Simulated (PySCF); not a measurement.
# isopropenyl methyl ketone (C5H8O): NMR shifts, electronic excitations and K edges in gas and solvents

Aim: compute the NMR shifts, electronic excitations and K edges of isopropenyl methyl ketone (C5H8O) (`C=C(C)C(C)=O`), and see what a dielectric continuum does where one was used.

Programs: PySCF 2.14.0, with density-fitted response routines of our own. Each step states its level of theory. These are calculated values for one molecule, in the gas phase or a continuum, unless marked as measured. Atoms count from 0, in the outputs and in this text.

### 1 Starting geometry

14 atoms, charge 0, multiplicity 1; geometry from: GFN2-xTB. The atoms were then displaced at random by about 0.01 Å, so the start is not that level's minimum.

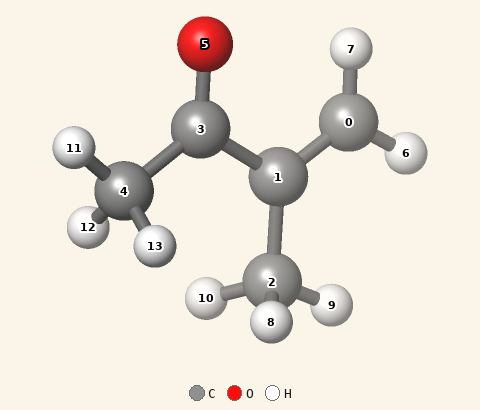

As it starts; carbon grey, oxygen red, hydrogen white, atoms numbered.

### 2 Optimising the geometry at PBE0-D3(BJ)/def2-SVP

The job: settings as JSON, then the geometry in Å.

```
{"job": {"xc": "PBE0", "basis": "def2-SVP", "d3": "d3bj", "grid": 1, "shake": 0.01, "kind": "geom"}, "charge": 0, "multiplicity": 1}
C     -1.612980    -1.204470    -0.102110
C     -0.633390    -0.310570    -0.092800
C     -0.811570     1.111840    -0.543980
C      0.736480    -0.773410     0.388060
C      1.809290     0.239710     0.417770
O      0.882580    -1.915750     0.737780
H     -2.613210    -0.915920    -0.438470
H     -1.461620    -2.187510     0.216550
H     -0.557010     1.808590     0.292900
H     -1.818870     1.289840    -0.840850
H     -0.138880     1.334200    -1.362130
H      2.728740    -0.223490     0.796430
H      1.957130     0.663200    -0.574760
H      1.526140     1.068650     1.097860
```

Started as:

```bash
$ OMP_NUM_THREADS=1 python probes_run.py task.json out
```

One launch serves the whole session: the jobs run in the order shown.

Standard output:

```text
step   0  E = -270.03829585  max force = 0.035671
step   1  E = -270.04279560  max force = 0.008956
step   2  E = -270.04296054  max force = 0.001227
step   3  E = -270.04296209  max force = 0.001160
step   4  E = -270.04297526  max force = 0.000500
step   5  E = -270.04297793  max force = 0.000320
optimisation converged
```

It took 28 s on 1 thread of Intel Xeon Platinum 8488C, shared host; peak memory 0.49 GiB.

Step by step:

| step | energy from step 0 (eV) | largest force component (eV/Å) |
| --- | --- | --- |
| 0 | 0.0000 | 1.8343 |
| 1 | -0.1224 | 0.4605 |
| 2 | -0.1269 | 0.0631 |
| 3 | -0.1270 | 0.0596 |
| 4 | -0.1273 | 0.0257 |
| 5 | -0.1274 | 0.0165 |

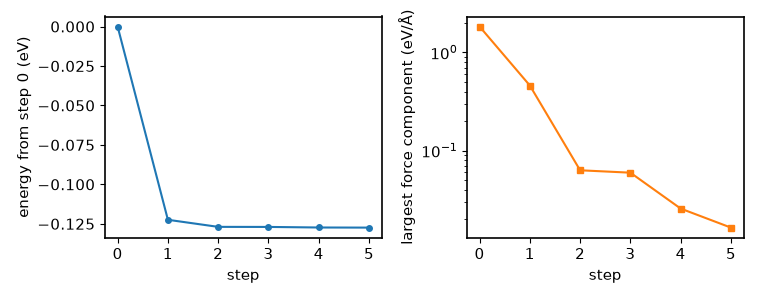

Energy and force, step by step.

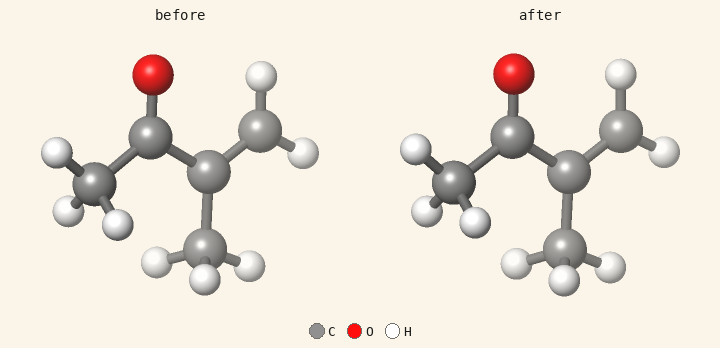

The geometry before (left) and after (right).

Close pairs (by a distance rule), those that changed most:

| bond | before (Å) | after (Å) | change (Å) |
| --- | --- | --- | --- |
| C0–H7 | 1.044 | 1.093 | +0.049 |
| C2–H9 | 1.065 | 1.099 | +0.033 |
| C3–C4 | 1.476 | 1.509 | +0.033 |
| C2–H10 | 1.082 | 1.102 | +0.020 |
| C2–H8 | 1.118 | 1.102 | -0.016 |
| C1–C3 | 1.524 | 1.508 | -0.015 |
| C0–C1 | 1.326 | 1.340 | +0.013 |
| C4–H12 | 1.089 | 1.101 | +0.012 |

The next job starts from the end point, and lists it.

| at the end point | value |
| --- | --- |
| rotational constants (GHz, main isotopes) | 4.948, 3.421, 2.075 |
| dipole moment (D) | 2.92 |

### 3 Nuclear shieldings: PBE0/pcSseg-1 in acetonitrile

The job: settings as JSON, then the geometry in Å.

```
{"job": {"kind": "nmr", "xc": "PBE0", "basis": "pcSseg-1", "solvent": "acetonitrile", "pop": true}, "charge": 0, "multiplicity": 1}
C     -1.712058    -1.150986    -0.150967
C     -0.716039    -0.255424    -0.134765
C     -0.881693     1.168184    -0.576164
C      0.626684    -0.733821     0.358714
C      1.753824     0.268437     0.400187
O      0.796217    -1.878225     0.715705
H     -2.716107    -0.886430    -0.492601
H     -1.520511    -2.173253     0.185005
H     -0.632092     1.877043     0.229636
H     -1.916593     1.364763    -0.888005
H     -0.222919     1.410339    -1.425873
H      2.668821    -0.235706     0.733182
H      1.918311     0.726283    -0.587219
H      1.514286     1.088897     1.095357
```

With the program's defaults for keys left out, this is: GIAO PBE0/pcSseg-1 NMR shielding, non-relativistic, IEF-PCM acetonitrile.

Standard output:

```text
coarse grid: 11480 points
cycle   1  E = -270.0420020368  dE =  6.440e-01  |g| = 7.742e-01  |ddm| = 3.287e+00
cycle   2  E = -269.7768533456  dE =  2.651e-01  |g| = 1.420e+00  |ddm| = 2.203e+00
cycle   3  E = -270.1550920380  dE = -3.782e-01  |g| = 1.528e-01  |ddm| = 1.664e+00
cycle   4  E = -270.1605010822  dE = -5.409e-03  |g| = 4.011e-02  |ddm| = 1.523e-01
cycle   5  E = -270.1608656296  dE = -3.645e-04  |g| = 9.124e-03  |ddm| = 3.913e-02
cycle   6  E = -270.1608832226  dE = -1.759e-05  |g| = 2.900e-03  |ddm| = 8.118e-03
cycle   7  E = -270.1608848199  dE = -1.597e-06  |g| = 1.183e-03  |ddm| = 2.785e-03
final grid: 110224 points
cycle   8  E = -270.2081499017  dE = -2.294e-05  |g| = 1.200e-02  |ddm| = 2.801e-02
cycle   9  E = -270.2080931115  dE =  5.679e-05  |g| = 2.120e-02  |ddm| = 2.731e-02
cycle  10  E = -270.2081791596  dE = -8.605e-05  |g| = 2.187e-03  |ddm| = 1.868e-02
cycle  11  E = -270.2081801395  dE = -9.799e-07  |g| = 2.010e-04  |ddm| = 1.608e-03
cycle  12  E = -270.2081801436  dE = -4.109e-09  |g| = 1.588e-04  |ddm| = 3.097e-04
cycle  13  E = -270.2081801498  dE = -6.209e-09  |g| = 3.084e-05  |ddm| = 1.427e-04
cycle  14  E = -270.2081801501  dE = -2.211e-10  |g| = 6.684e-06  |ddm| = 2.832e-05
converged SCF energy = -270.2081801501

GIAO shielding tensors (ppm)
atom      isotropic    diamagn.    paramagn.     s11        s22        s33       span
  0 C       50.346     252.769    -202.423    -60.180     50.602    160.615    220.795
  1 C       35.189     264.116    -228.927    -84.178     44.189    145.554    229.732
  2 C      163.902     247.375     -83.473    152.733    155.962    183.009     30.276
  3 C      -20.062     248.488    -268.550   -103.420    -55.727     98.960    202.379
  4 C      154.195     252.579     -98.384    135.453    141.188    185.945     50.493
  5 O     -254.134     402.843    -656.978   -766.888   -342.575    347.059   1113.947
  6 H       25.373      29.960      -4.587     22.725     24.593     28.802      6.077
  7 H       24.627      31.372      -6.745     22.355     22.995     28.531      6.176
  8 H       29.098      29.762      -0.664     25.365     27.898     34.032      8.667
  9 H       29.120      29.259      -0.139     24.995     28.225     34.139      9.143
 10 H       29.087      29.643      -0.556     25.427     27.736     34.097      8.669
 11 H       29.363      28.791       0.572     25.934     28.002     34.154      8.219
 12 H       28.612      30.036      -1.423     24.776     29.214     31.847      7.071
 13 H       28.682      29.825      -1.143     25.053     28.809     32.185      7.132
```

Run time: 13 s. Hardware: 1 thread of Intel Xeon Platinum 8488C, shared host; peak memory 0.81 GiB.

The references, computed at this level on geometries of the same kind, shield at (ppm): 1H TMS 31.24, 13C TMS 185.5, 17O H2O 343.0. Their shielding less the atom's gives the shift. The references are single molecules in the same continuum, so shifts against H2O, NH3, PH3, H3PO4 or CFCl3 are not on the usual liquid scales and can be off by tens of ppm. Atoms listed in one row are averaged.

| atoms | environment | σ (ppm) | δ (ppm) |
| --- | --- | --- | --- |
| C3 | ketone carbonyl carbon | -20.1 | 205.5 |
| C1 | α carbon of a C=C–C=O unit | 35.2 | 150.3 |
| C0 | β carbon of a C=C–C=O unit | 50.3 | 135.1 |
| C4 | methyl carbon α to a carbonyl | 154.2 | 31.3 |
| C2 | allylic methyl carbon | 163.9 | 21.6 |
| H7 | hydrogen on a β carbon of a C=C–C=O unit | 24.63 | 6.61 |
| H6 | hydrogen on a β carbon of a C=C–C=O unit | 25.37 | 5.87 |
| H11, H12, H13 | hydrogen on a methyl carbon α to a carbonyl | 28.89 | 2.35 |
| H8, H9, H10 | hydrogen on an allylic methyl carbon | 29.10 | 2.14 |
| O5 | ketone oxygen | -254.1 | 597.1 |

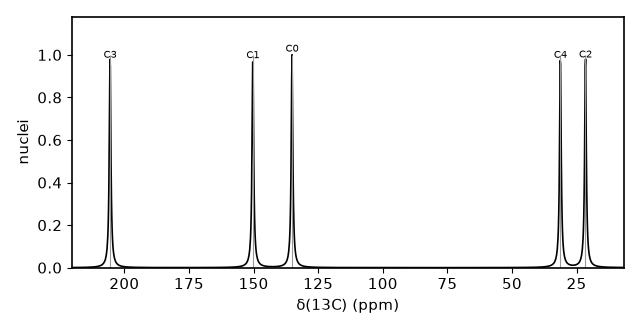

13C lines at the computed shifts, without couplings. Lines are broadened to a width of 0.74 ppm (Lorentzian).

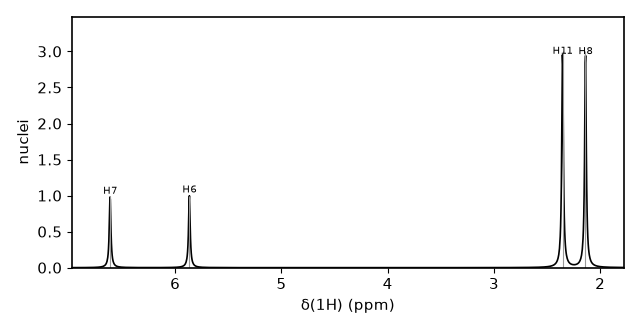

1H lines at the computed shifts, without couplings. Lines are broadened to a width of 0.02 ppm (Lorentzian).

The run also stored atomic charges by several schemes (e):

| atoms | Mulliken | IAO | Hirshfeld | ESP fit |
| --- | --- | --- | --- | --- |
| C0 | -0.03 | -0.27 | -0.08 | -0.49 |
| C1 | -0.52 | -0.05 | -0.01 | 0.10 |
| C2 | -0.16 | -0.43 | -0.11 | -0.54 |
| C3 | 0.25 | 0.39 | 0.16 | 0.67 |
| C4 | -0.28 | -0.47 | -0.12 | -0.63 |
| O5 | -0.42 | -0.47 | -0.28 | -0.58 |

Hirshfeld charges:

C0 -0.08; C1 -0.01; C2 -0.11; C3 0.16; C4 -0.12; O5 -0.28; H6 0.06; H7 0.04; H8 0.05; H9 0.05; H10 0.05; H11 0.05; H12 0.06; H13 0.06

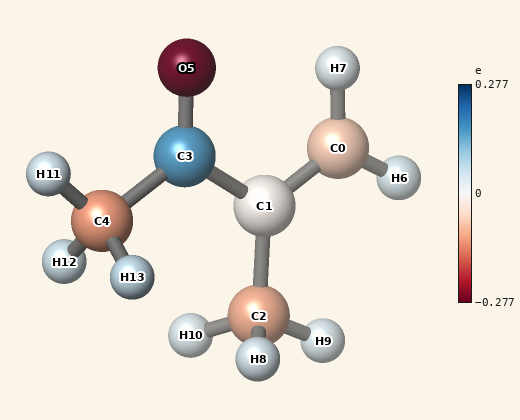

Hirshfeld charges, as colours on the atoms.

Mayer bond orders: C0–C1 1.93, C1–C2 1.06, C1–C3 0.93, C3–C4 1.05, C3–O5 1.96.

### 4 Nuclear shieldings: PBE0/pcSseg-1 in tetrahydrofuran

Settings changed since step 3:

```diff
@@ -1,2 +1,2 @@
-{"job": {"kind": "nmr", "xc": "PBE0", "basis": "pcSseg-1", "solvent": "acetonitrile", "pop": true}, "charge": 0, "multiplicity": 1}
+{"job": {"kind": "nmr", "xc": "PBE0", "basis": "pcSseg-1", "solvent": "tetrahydrofuran", "pop": false}, "charge": 0, "multiplicity": 1}
 C     -1.712058    -1.150986    -0.150967
```

Level: GIAO PBE0/pcSseg-1 NMR shielding, non-relativistic, IEF-PCM tetrahydrofuran.

Standard output:

```text
coarse grid: 11480 points
cycle   1  E = -270.0386125072  dE =  6.473e-01  |g| = 7.777e-01  |ddm| = 3.287e+00
cycle   2  E = -269.7586578321  dE =  2.800e-01  |g| = 1.447e+00  |ddm| = 2.290e+00
cycle   3  E = -270.1532911826  dE = -3.946e-01  |g| = 1.566e-01  |ddm| = 1.741e+00
cycle   4  E = -270.1589807576  dE = -5.690e-03  |g| = 4.173e-02  |ddm| = 1.582e-01
cycle   5  E = -270.1593753688  dE = -3.946e-04  |g| = 9.651e-03  |ddm| = 4.130e-02
cycle   6  E = -270.1593946201  dE = -1.925e-05  |g| = 3.292e-03  |ddm| = 8.492e-03
cycle   7  E = -270.1593967413  dE = -2.121e-06  |g| = 1.332e-03  |ddm| = 3.101e-03
final grid: 110224 points
cycle   8  E = -270.2066682578  dE = -2.207e-05  |g| = 1.223e-02  |ddm| = 2.806e-02
cycle   9  E = -270.2066067989  dE =  6.146e-05  |g| = 2.187e-02  |ddm| = 2.837e-02
cycle  10  E = -270.2066985561  dE = -9.176e-05  |g| = 2.249e-03  |ddm| = 1.956e-02
cycle  11  E = -270.2066995925  dE = -1.036e-06  |g| = 2.178e-04  |ddm| = 1.650e-03
cycle  12  E = -270.2066995976  dE = -5.123e-09  |g| = 1.691e-04  |ddm| = 3.337e-04
cycle  13  E = -270.2066996047  dE = -7.087e-09  |g| = 3.101e-05  |ddm| = 1.517e-04
cycle  14  E = -270.2066996049  dE = -2.213e-10  |g| = 6.926e-06  |ddm| = 2.977e-05
converged SCF energy = -270.2066996049

GIAO shielding tensors (ppm)
atom      isotropic    diamagn.    paramagn.     s11        s22        s33       span
  0 C       50.131     252.698    -202.566    -60.372     50.492    160.274    220.645
  1 C       35.719     264.154    -228.435    -83.516     45.106    145.567    229.083
  2 C      163.738     247.340     -83.602    152.470    155.983    182.760     30.290
  3 C      -18.943     248.337    -267.280   -103.131    -52.502     98.805    201.935
  4 C      154.406     252.649     -98.243    136.091    141.395    185.731     49.640
  5 O     -263.363     402.482    -665.845   -785.573   -351.401    346.886   1132.458
  6 H       25.423      30.006      -4.584     22.723     24.694     28.850      6.128
  7 H       24.604      31.315      -6.712     22.355     22.943     28.513      6.158
  8 H       29.138      29.804      -0.665     25.429     27.942     34.044      8.615
  9 H       29.143      29.291      -0.148     25.040     28.252     34.137      9.097
 10 H       29.125      29.683      -0.559     25.489     27.777     34.107      8.619
 11 H       29.332      28.794       0.538     25.905     27.954     34.137      8.232
 12 H       28.691      30.127      -1.436     24.876     29.303     31.893      7.017
 13 H       28.760      29.916      -1.156     25.154     28.897     32.230      7.077
```

Wall time 12 s (1 thread of Intel Xeon Platinum 8488C, shared host); peak memory 0.82 GiB.

Key values: δ C3 204.2, C1 149.6, C0 135.2, C4 30.9, H7 6.64, H6 5.82 ppm.

### 5 TDDFT and polarisability: B3LYP/def2-SVPD

Settings changed since step 4:

```diff
@@ -1,2 +1,2 @@
-{"job": {"kind": "nmr", "xc": "PBE0", "basis": "pcSseg-1", "solvent": "tetrahydrofuran", "pop": false}, "charge": 0, "multiplicity": 1}
+{"job": {"kind": "uv", "xc": "B3LYP", "basis": "def2-SVPD", "dynamic": true, "nstates": 6, "ntriplets": 0}, "charge": 0, "multiplicity": 1}
 C     -1.712058    -1.150986    -0.150967
```

Method: TDDFT B3LYP/def2-SVPD, vertical, gas phase, core orbitals frozen in the response.

Standard output:

```text
coarse grid: 11480 points
cycle   1  E = -270.1660101541  dE =  5.947e-01  |g| = 8.311e-01  |ddm| = 7.045e+00
cycle   2  E = -269.6247027757  dE =  5.413e-01  |g| = 1.819e+00  |ddm| = 3.975e+00
cycle   3  E = -270.3027239187  dE = -6.780e-01  |g| = 2.164e-01  |ddm| = 3.095e+00
cycle   4  E = -270.3136959704  dE = -1.097e-02  |g| = 6.677e-02  |ddm| = 4.448e-01
cycle   5  E = -270.3147788982  dE = -1.083e-03  |g| = 1.051e-02  |ddm| = 1.249e-01
cycle   6  E = -270.3148005867  dE = -2.169e-05  |g| = 4.275e-03  |ddm| = 2.481e-02
cycle   7  E = -270.3148046589  dE = -4.072e-06  |g| = 1.244e-03  |ddm| = 8.458e-03
final grid: 110224 points
cycle   8  E = -270.3731701046  dE = -4.295e-05  |g| = 6.477e-03  |ddm| = 2.246e-01
cycle   9  E = -270.3731513238  dE =  1.878e-05  |g| = 1.141e-02  |ddm| = 2.845e-02
cycle  10  E = -270.3731793372  dE = -2.801e-05  |g| = 2.186e-03  |ddm| = 1.506e-02
cycle  11  E = -270.3731803004  dE = -9.632e-07  |g| = 2.036e-04  |ddm| = 2.912e-03
cycle  12  E = -270.3731803028  dE = -2.393e-09  |g| = 1.859e-04  |ddm| = 6.228e-04
cycle  13  E = -270.3731803117  dE = -8.913e-09  |g| = 3.185e-05  |ddm| = 3.229e-04
cycle  14  E = -270.3731803119  dE = -2.470e-10  |g| = 8.069e-06  |ddm| = 9.578e-05
converged SCF energy = -270.3731803119

Static polarisability (au): isotropic 65.435, principal 46.561 69.248 80.494

Singlet excitations
state   eV       nm        f      main configurations
  1   3.6862    336.3   0.00015   H->L 0.98
  2   5.4769    226.4   0.18436   H-1->L 0.96
  3   6.4793    191.4   0.00827   H->L+1 0.97
  4   6.8582    180.8   0.00118   H-1->L+1 0.98
  5   6.8960    179.8   0.00001   H-2->L 0.58, H->L+3 0.38
  6   6.9766    177.7   0.00058   H->L+3 0.57, H-2->L 0.40
```

Run time: 21 s. Hardware: 1 thread of Intel Xeon Platinum 8488C, shared host; peak memory 0.79 GiB.

Frontier orbitals and where they lie:

| orbital | eV | atoms |
| --- | --- | --- |
| HOMO−3 | -10.18 | O5 40 %, C3 20 %, C4 17 % |
| HOMO−2 | -10.10 | C0 22 %, C2 14 %, C1 12 % |
| HOMO−1 | -7.52 | C0 34 %, C1 31 %, O5 12 % |
| HOMO | -7.08 | O5 63 %, C3 11 %, C4 10 % |
| LUMO | -1.83 | C0 24 %, C3 23 %, O5 20 % |
| LUMO+1 | 0.22 | C2 20 %, C4 15 %, H10 9 % |
| LUMO+2 | 1.02 | H6 15 %, C4 15 %, C0 14 % |

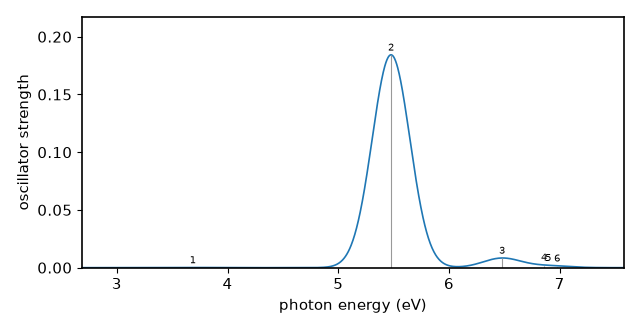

Absorption spectrum from the 6 singlet states computed; above the last one it falls off for lack of states. Lines are broadened to a width of 0.40 eV (Gaussian).

Further results of this job:

| property | computed |
| --- | --- |
| dipole moment (D) | 3.14 |
| polarisability (Å³) | 9.70 |
| HOMO–LUMO gap (eV) | 5.25 |
| −ε(HOMO) (eV) | 7.08 |
| C6 with itself (au) | 1749 |

### 6 TDDFT and polarisability: B3LYP/def2-SVPD in acetonitrile

Settings changed since step 5:

```diff
@@ -1,2 +1,2 @@
-{"job": {"kind": "uv", "xc": "B3LYP", "basis": "def2-SVPD", "dynamic": true, "nstates": 6, "ntriplets": 0}, "charge": 0, "multiplicity": 1}
+{"job": {"kind": "uv", "xc": "B3LYP", "basis": "def2-SVPD", "solvent": "acetonitrile", "nstates": 6, "ntriplets": 0}, "charge": 0, "multiplicity": 1}
 C     -1.712058    -1.150986    -0.150967
```

Level: TDDFT B3LYP/def2-SVPD, vertical, IEF-PCM acetonitrile (non-equilibrium linear response), core orbitals frozen in the response.

Standard output:

```text
coarse grid: 11480 points
cycle   1  E = -270.1891030942  dE =  5.720e-01  |g| = 8.057e-01  |ddm| = 7.086e+00
cycle   2  E = -269.8015259546  dE =  3.876e-01  |g| = 1.611e+00  |ddm| = 3.200e+00
cycle   3  E = -270.3147195755  dE = -5.132e-01  |g| = 1.896e-01  |ddm| = 2.191e+00
cycle   4  E = -270.3231894375  dE = -8.470e-03  |g| = 4.968e-02  |ddm| = 3.587e-01
cycle   5  E = -270.3237767683  dE = -5.873e-04  |g| = 9.919e-03  |ddm| = 9.664e-02
cycle   6  E = -270.3237991675  dE = -2.240e-05  |g| = 3.444e-03  |ddm| = 2.434e-02
cycle   7  E = -270.3238016767  dE = -2.509e-06  |g| = 1.321e-03  |ddm| = 7.054e-03
final grid: 110224 points
cycle   8  E = -270.3821194217  dE = -4.336e-05  |g| = 6.255e-03  |ddm| = 2.243e-01
cycle   9  E = -270.3821051278  dE =  1.429e-05  |g| = 1.025e-02  |ddm| = 2.765e-02
cycle  10  E = -270.3821285788  dE = -2.345e-05  |g| = 1.902e-03  |ddm| = 1.462e-02
cycle  11  E = -270.3821292948  dE = -7.160e-07  |g| = 1.665e-04  |ddm| = 2.338e-03
cycle  12  E = -270.3821292967  dE = -1.917e-09  |g| = 1.403e-04  |ddm| = 5.262e-04
cycle  13  E = -270.3821293014  dE = -4.702e-09  |g| = 3.106e-05  |ddm| = 2.150e-04
cycle  14  E = -270.3821293016  dE = -2.387e-10  |g| = 6.064e-06  |ddm| = 6.296e-05
converged SCF energy = -270.3821293016

Static polarisability (au): isotropic 88.340, principal 63.672 91.997 109.352

Singlet excitations
state   eV       nm        f      main configurations
  1   3.8502    322.0   0.00021   H->L 0.98
  2   5.2681    235.3   0.21608   H-1->L 0.97
  3   6.7881    182.6   0.00007   H-2->L 0.97
  4   6.8626    180.7   0.01789   H->L+1 0.96
  5   7.0461    176.0   0.00434   H-1->L+1 0.98
  6   7.1747    172.8   0.00030   H->L+3 0.77, H-4->L 0.18
```

It took 18 s on 1 thread of Intel Xeon Platinum 8488C, shared host; peak memory 0.88 GiB.

This run: HOMO -7.26 eV, LUMO -1.84 eV; lowest singlet 3.85 eV.

### 7 TDDFT and polarisability: B3LYP/def2-SVPD in tetrahydrofuran

Settings changed since step 6:

```diff
@@ -1,2 +1,2 @@
-{"job": {"kind": "uv", "xc": "B3LYP", "basis": "def2-SVPD", "solvent": "acetonitrile", "nstates": 6, "ntriplets": 0}, "charge": 0, "multiplicity": 1}
+{"job": {"kind": "uv", "xc": "B3LYP", "basis": "def2-SVPD", "solvent": "tetrahydrofuran", "nstates": 6, "ntriplets": 0}, "charge": 0, "multiplicity": 1}
 C     -1.712058    -1.150986    -0.150967
```

With the program's defaults for keys left out, this is: TDDFT B3LYP/def2-SVPD, vertical, IEF-PCM tetrahydrofuran (non-equilibrium linear response), core orbitals frozen in the response.

Standard output:

```text
coarse grid: 11480 points
cycle   1  E = -270.1856679253  dE =  5.754e-01  |g| = 8.090e-01  |ddm| = 7.080e+00
cycle   2  E = -269.7805603800  dE =  4.051e-01  |g| = 1.637e+00  |ddm| = 3.257e+00
cycle   3  E = -270.3127677663  dE = -5.322e-01  |g| = 1.933e-01  |ddm| = 2.265e+00
cycle   4  E = -270.3215801700  dE = -8.812e-03  |g| = 5.148e-02  |ddm| = 3.688e-01
cycle   5  E = -270.3222143987  dE = -6.342e-04  |g| = 9.794e-03  |ddm| = 9.918e-02
cycle   6  E = -270.3222360656  dE = -2.167e-05  |g| = 3.335e-03  |ddm| = 2.433e-02
cycle   7  E = -270.3222384454  dE = -2.380e-06  |g| = 1.192e-03  |ddm| = 7.117e-03
final grid: 110224 points
cycle   8  E = -270.3805653477  dE = -4.352e-05  |g| = 6.190e-03  |ddm| = 2.245e-01
cycle   9  E = -270.3805509947  dE =  1.435e-05  |g| = 1.023e-02  |ddm| = 2.752e-02
cycle  10  E = -270.3805742547  dE = -2.326e-05  |g| = 1.951e-03  |ddm| = 1.460e-02
cycle  11  E = -270.3805750093  dE = -7.546e-07  |g| = 1.617e-04  |ddm| = 2.413e-03
cycle  12  E = -270.3805750111  dE = -1.743e-09  |g| = 1.383e-04  |ddm| = 5.433e-04
cycle  13  E = -270.3805750156  dE = -4.559e-09  |g| = 3.184e-05  |ddm| = 2.125e-04
cycle  14  E = -270.3805750159  dE = -2.531e-10  |g| = 6.365e-06  |ddm| = 6.432e-05
converged SCF energy = -270.3805750159

Static polarisability (au): isotropic 83.781, principal 59.638 87.751 103.953

Singlet excitations
state   eV       nm        f      main configurations
  1   3.8208    324.5   0.00021   H->L 0.98
  2   5.2741    235.1   0.22300   H-1->L 0.97
  3   6.8097    182.1   0.01194   H->L+1 0.71, H-2->L 0.26
  4   6.8112    182.0   0.00426   H-2->L 0.71, H->L+1 0.26
  5   7.0184    176.7   0.00382   H-1->L+1 0.98
  6   7.1429    173.6   0.00041   H->L+3 0.85, H-4->L 0.10
```

Wall time 18 s (1 thread of Intel Xeon Platinum 8488C, shared host); peak memory 0.88 GiB.

Key values: HOMO -7.21 eV, LUMO -1.82 eV; lowest singlet 3.82 eV.

[end of part 1 of 2]
